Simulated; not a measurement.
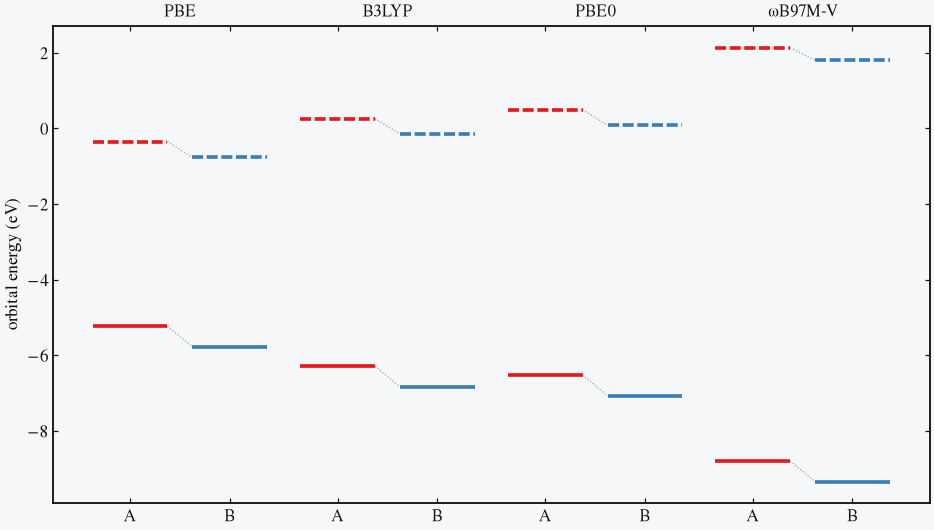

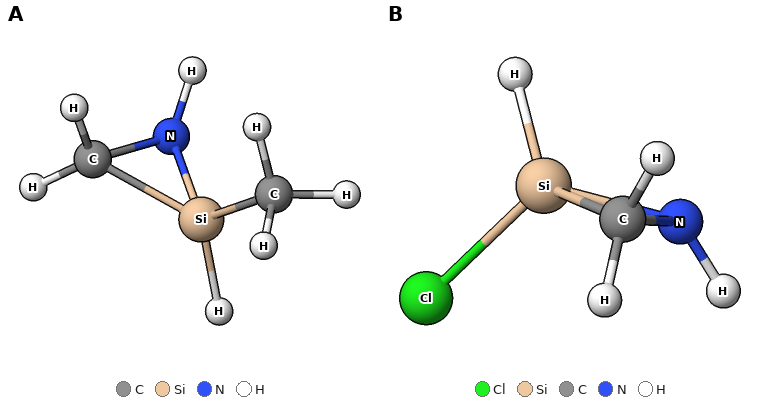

One change: A, C₂H₇NSi (SMILES C[Si@H]1CN1), becomes B, CH₄ClNSi (SMILES Cl[Si@H]1CN1). CH₃ on Si is replaced by Cl. HOMO (solid) and LUMO (dashed) computed in def2-TZVPP at PBE0-D4/def2-TZVP geometries, both minima by their frequencies, gas phase. Empty levels above zero depend strongly on the basis.

Question: What does the change do to HOMO and LUMO?

Answer: PBE: the HOMO falls by 0.53 eV, the LUMO falls by 0.42 eV, and the separation goes from 4.89 to 5.00 eV. B3LYP: the HOMO falls by 0.55 eV, the LUMO falls by 0.40 eV, and the separation goes from 6.54 to 6.69 eV. PBE0: the HOMO falls by 0.56 eV, the LUMO falls by 0.42 eV, and the separation goes from 7.01 to 7.16 eV. ωB97M-V: the HOMO falls by 0.54 eV, the LUMO falls by 0.33 eV, and the separation goes from 10.93 to 11.14 eV.

Question: Do the functionals agree on the effect?

Answer: They agree on the direction for both levels; the HOMO shift lies between −0.56 and −0.53 eV and the LUMO shift between −0.42 and −0.33 eV, while the separations themselves differ by up to 6.1 eV between functionals.
